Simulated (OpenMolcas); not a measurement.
# Li2 (lithium dimer), step by step

Wanted: a series of 9 runs (HF/3-21G, CASSCF(2,8)/3-21G, CASPT2(2,8)/3-21G, CASPT2[IPEA 0](2,8)/3-21G, SC-NEVPT2(2,8)/3-21G, PC-NEVPT2(2,8)/3-21G, MC-PDFT[tPBE](2,8)/3-21G, MRCI(2,8)/3-21G, and more) of Li2 (lithium dimer). 

The calculation is run with OpenMolcas 26.06.

### Step 1. The molecule

Li2: 2 atoms, total charge 0, spin state singlet. SMILES: `[Li][Li]`. The Li1–Li2 distance was set to 6.682 Å, away from the relaxed value.

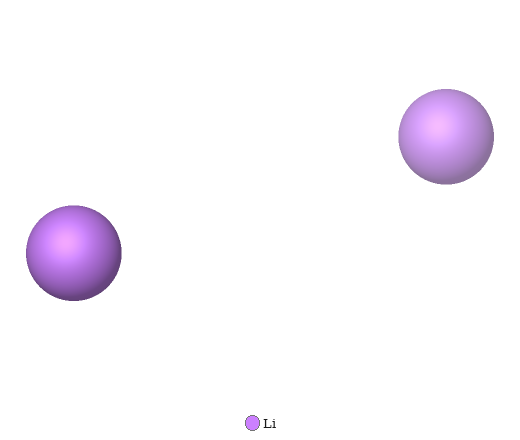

The structure, seen from a chosen angle (lithium purple).

### Step 2. A single-point energy at HF/3-21G (run 1)

struct.xyz reads:

```xyz
2

Li     0.000000     0.000000    -4.009300
Li     0.000000     0.000000     2.672900
```

step1.inp reads:

```
&gateway
 baslib
 $CurrDir
 coord
 struct.xyz
 basis
 3-21G
 group
 NoSym

&seward

&scf
 prorbitals
 1 1
```

The basis set 3-21G is read from a file made from the Basis Set Exchange's data (not shown).

Started as:

```
export MOLCAS_MEM=1860
pymolcas step1.inp > step1.log
```

Log:

```text
--- Start Module: gateway ---
[...]
--- Stop Module: gateway /rc=_RC_ALL_IS_WELL_ ---
--- Start Module: seward ---
[...]
      Basis functions           18
--- Stop Module: seward /rc=_RC_ALL_IS_WELL_ ---
--- Start Module: scf ---
[...]
       Convergence after   7 Iterations
[...]
::    Total SCF energy                                -14.7043060980
[...]
      Total spin, S                                     0.0000000000
[...]
      Total electronic charge=    6.000000
      Total            charge=    0.000000
[...]
      Dipole Moment (debye):
      Origin of the operator (angstrom)=    0.0000    0.0000   -0.6682
                   X=  4.0617E-15               Y= -1.0179E-16               Z= -3.3116E-13           Total=  3.3118E-13
      Quadrupole Moment (debye*angstrom):
[...]
--- Stop Module: scf /rc=_RC_ALL_IS_WELL_ ---
[...]
```

It took 1.5 s on 1 thread of Arm Neoverse V1, shared host; peak memory 0.37 GiB.

### Step 3. The energy at CASSCF(2,8)/3-21G (run 2)

struct.xyz is that of step 2.

step2.inp reads:

```
>>> EXPORT MOLCAS_PRINT=2
&GATEWAY
BasLib = $CurrDir
Coord = struct.xyz
Basis = 3-21G
Group = NoSym
&SEWARD
&RASSCF
FileOrb = $CurrDir/step1.ScfOrb
Spin = 1
Nactel = 2 0 0
Inactive = 2
Ras2 = 8
OrbListing = Nothing
```

The basis set 3-21G is read from a file made from the Basis Set Exchange's data (not shown).

Started as:

```
export MOLCAS_MEM=1860
pymolcas step2.inp > step2.log
```

Log:

```text
--- Start Module: gateway ---
[...]
--- Stop Module: gateway /rc=_RC_ALL_IS_WELL_ ---
--- Start Module: seward ---
[...]
      Basis functions           18
--- Stop Module: seward /rc=_RC_ALL_IS_WELL_ ---
--- Start Module: rasscf ---
[...]
      Number of active orbitals                  8
[...]
      Spin quantum number                      0.0
[...]
      Active orbitals                            8
[...]
      Number of CSFs                            36
[...]
      Number of root(s) required                 1
[...]
      Convergence after 28 iterations
[...]
      printout of CI-coefficients larger than  0.05 for root  1
      energy=     -14.763776
      conf/sym  11111111     Coeff  Weight
             1  20000000  -0.75598 0.57150
             3  02000000   0.65229 0.42549
      Natural orbitals and occupation numbers for root  1
      sym 1:   1.143002   0.850972   0.003456   0.000957   0.000957   0.000165   0.000165   0.000327
      ************************************************************************************************************************
      *                                                    Final results                                                     *
[...]
::    RASSCF root number  1 Total energy:    -14.76377572
[...]
      Total electronic charge=    6.000000
      Total            charge=   -0.000000
[...]
      Dipole Moment (debye):
      Origin of the operator (angstrom)=    0.0000    0.0000   -0.6682
                   X=  3.2574E-14               Y=  1.5875E-14               Z=  1.5726E-13           Total=  1.6138E-13
      Quadrupole Moment (debye*angstrom):
[...]
--- Stop Module: rasscf /rc=_RC_ALL_IS_WELL_ ---
[...]
```

Wall time 2 s (1 thread of Arm Neoverse V1, shared host); peak memory 0.37 GiB.

Runs 3 to 8 aren't shown in full; the table further down has their settings and results.

### Step 4. The energy at MRACPF(2,8)/3-21G (run 9)

struct.xyz is that of step 3.

step9.inp reads:

```
&GATEWAY
 BasLib
 $CurrDir
 Coord
 struct.xyz
 Basis
 3-21G
 Group
 NoSym

&SEWARD

&RASSCF
 FileOrb
 $CurrDir/step2.RasOrb
 Spin
 1
 Nactel
 2 0 0
 Inactive
 2
 Ras2
 8
 OrbListing
 Nothing

&MOTRA
 LumOrb
 Frozen
 0

&GUGA
 Electrons
 6
 Spin
 1
 Inactive
 2
 Active
 8
 CIAll
 1

&MRCI
 ACPF
```

The basis set 3-21G is read from a file made from the Basis Set Exchange's data (not shown).

Started as:

```
export MOLCAS_MEM=1860
pymolcas step9.inp > step9.log
```

Log:

```text
--- Start Module: gateway ---
[...]
--- Stop Module: gateway /rc=_RC_ALL_IS_WELL_ ---
[...]
      Basis functions           18
[...]
      Number of active orbitals                  8
[...]
      Spin quantum number                      0.0
[...]
      Active orbitals                            8
[...]
      Number of CSFs                            36
[...]
      Number of root(s) required                 1
[...]
      Convergence after  4 iterations
[...]
      printout of CI-coefficients larger than  0.05 for root  1
      energy=     -14.763776
      conf/sym  11111111     Coeff  Weight
             1  20000000  -0.75598 0.57151
             3  02000000   0.65229 0.42548
      Natural orbitals and occupation numbers for root  1
      sym 1:   1.143021   0.850952   0.003456   0.000957   0.000957   0.000165   0.000165   0.000328
      ************************************************************************************************************************
      *                                                    Final results                                                     *
[...]
::    RASSCF root number  1 Total energy:    -14.76377573
[...]
      Dipole Moment (debye):
      Origin of the operator (angstrom)=    0.0000    0.0000   -0.6682
                   X=  2.3741E-14               Y=  2.7674E-15               Z=  1.9589E-13           Total=  1.9734E-13
      Quadrupole Moment (debye*angstrom):
[...]
      *** WARNING: Default frozen orbitals is overwritten by user input.
      *** Default values:   2
[...]
--- Start Module: guga ---
[...]
--- Stop Module: guga /rc=_RC_ALL_IS_WELL_ ---
--- Start Module: mrci ---
[...]
       USE THE DEFAULT ACPF G-VALUE GFAC=  0.33333333333333331
[...]
    MR ACPF CALCULATION.
[...]
            REFERENCE CI ENERGY:   -14.76377573
[...]
        ACPF CORRELATION ENERGY:    -0.00067370
                    ACPF ENERGY:   -14.76444943
[...]
      Total electronic charge=    6.000000
      Total            charge=    0.000000
[...]
  ACPF State   1     Total energy:    -14.76444943
[...]
--- Stop Module: mrci /rc=_RC_ALL_IS_WELL_ ---
[...]
```

Run time: 2.2 s. Hardware: 1 thread of Arm Neoverse V1, shared host; peak memory 0.37 GiB.

### Step 5. The series

```tsv
run	level	active rule	inactive	energy (Eh)	dipole moment (D) of the reference	wall time
1	HF/3-21G	–	–	-14.704306	0.00	1.5 s
2	CASSCF(2,8)/3-21G	full valence	2	-14.763776	0.00	2 s
3	CASPT2(2,8)/3-21G	full valence	2	-14.764374	0.00	1.9 s
4	CASPT2[IPEA 0](2,8)/3-21G	full valence	2	-14.764391	0.00	1.9 s
5	SC-NEVPT2(2,8)/3-21G	full valence	2	-14.764398	0.00	2.6 s
6	PC-NEVPT2(2,8)/3-21G	full valence	2	-14.764398	0.00	2.5 s
7	MC-PDFT[tPBE](2,8)/3-21G	full valence	2	-14.818117	0.00	1.8 s
8	MRCI(2,8)/3-21G	full valence	2	-14.764449	0.00	2.1 s
9	MRACPF(2,8)/3-21G	full valence	2	-14.764449	0.00	2.2 s
```

### Step 6. Summary of results

```
                                                quantity         value
                  run 9, MRACPF(2,8)/3-21G: total energy  -14.76445 Eh
run 9, MRACPF(2,8)/3-21G: dipole moment (CASSCF density)        0.00 D
```

**Reading.** Below the HF energy at the same shape and in the same basis (3-21G): CASSCF(2,8) -59.5 mEh; CASPT2(2,8) -60.1 mEh; CASPT2[IPEA 0](2,8) -60.1 mEh; SC-NEVPT2(2,8) -60.1 mEh; PC-NEVPT2(2,8) -60.1 mEh; MRCI(2,8) -60.1 mEh. Active-space methods hold only the correlation inside their space unless a perturbation or CI step follows. All runs together took 18 s, the longest 2.6 s.
